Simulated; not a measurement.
BBrH2···H2O

Input file:

```
crystal:
  periodic: [false, false, false]
  atoms:
    - { symbol: B, position_ang: [0.0, 0.0, 0.0] }
    - { symbol: O, position_ang: [0.0, 0.0, 1.76] }
    - { symbol: H, position_ang: [-0.9095, -0.2814, 2.0971] }
    - { symbol: H, position_ang: [1.0305, 0.0, -0.595] }
    - { symbol: H, position_ang: [-1.0305, 0.0, -0.595] }
    - { symbol: Br, position_ang: [0.1049, 2.2181, 0.7379] }
    - { symbol: H, position_ang: [0.0529, 1.119, 1.7348] }
basis:
  gaussian: { orbitals: def2-SVP }
hamiltonian:
  xc: b3lyp
  dispersion: d4
relax:
  f_tol: 0.15
  max_steps: 25
  restrain:
    - { distance: [0, 5], at: 2.04, k: 30.0 }
    - { distance: [6, 1], at: 1.01, k: 30.0 }
    - { distance: [0, 1], at: 2.61, k: 30.0 }
    - { distance: [6, 5], at: 2.75, k: 30.0 }
output:
  orbitals: {}
```

Run with:

```sh
dft run input.yaml --threads 1 --pin off --max-ram 2048MiB --backend cpu --events-out ev --progress --plain --runs-dir out
```

The fields are those of the run's last geometry, not of the input's.

Not at a stationary point (largest force 1.1 eV/Å).

These are results of RKS B3LYP-D4/def2-SVP, not measurements.

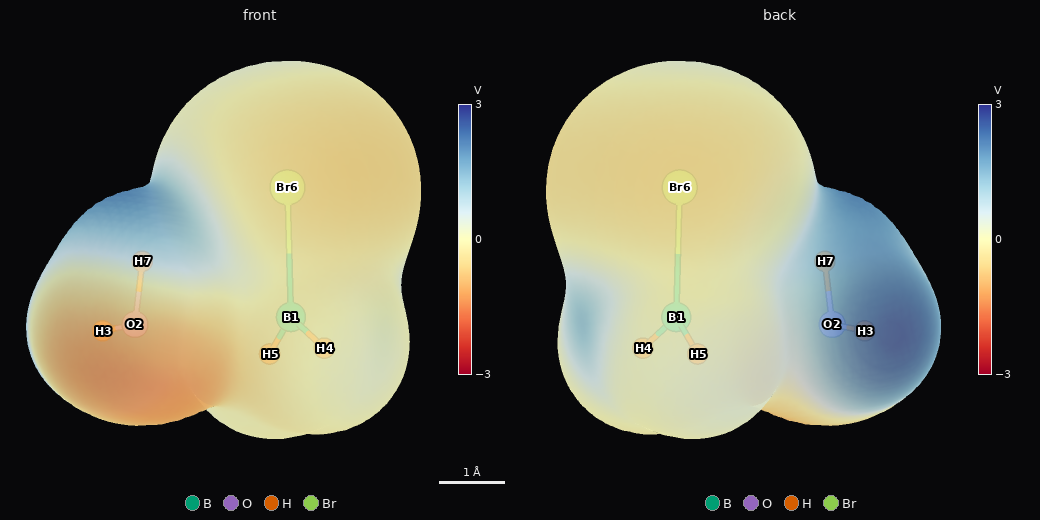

Figure 1. The molecular electrostatic potential painted on the density surface at 0.002 e/bohr³, seen from the front and from behind; red is negative and blue positive.

> Which sites attract a positive test charge, and which a negative one?

A positive charge is drawn to the negative regions and a negative charge to the positive ones. The most negative region (about −1.4 V) lies over O2, the most positive (about +2.5 V) over H3. O2 is a likely acceptor of a hydrogen bond.

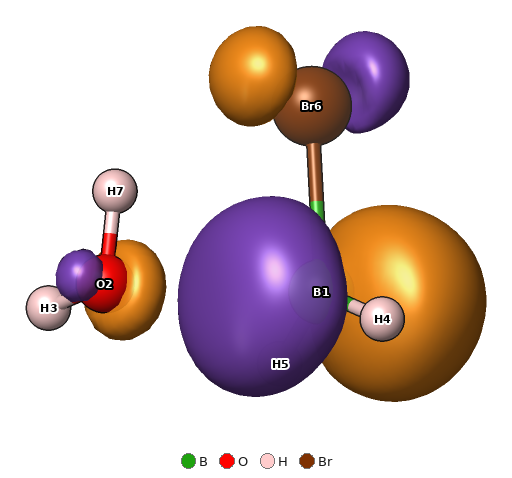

Figure 2. One frontier orbital at ±0.15 Å⁻³ᐟ² (orange and purple are the two phases), seen at a tilt.

> Which orbital is it: HOMO or LUMO?

The LUMO, at −1.51 eV. By Hirshfeld shares it lies mainly on B1 (about 60 %), Br6 (about 15 %), H5 (about 5 %), H4 (about 5 %) and O2 (about 5 %).

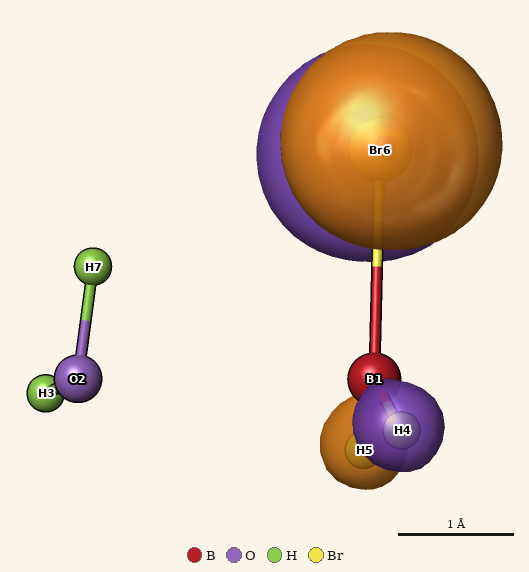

Figure 3. One frontier orbital at ±0.2 Å⁻³ᐟ² (orange and purple are the two phases), seen across its widest extent.

> Which orbital is it: HOMO or LUMO?

The HOMO, at −7.65 eV. It lies mainly on Br6 (about 85 %) and B1 (about 10 %); largely a lone pair of Br6.

Timing: a run of the B3LYP-D4/def2-SVP relaxation behind this (7 atoms in its input) took 43 s of wall time on one thread of Arm Neoverse N1, with a peak memory of 0.16 GiB. The host was shared, so the time is rough. The program was a development build.
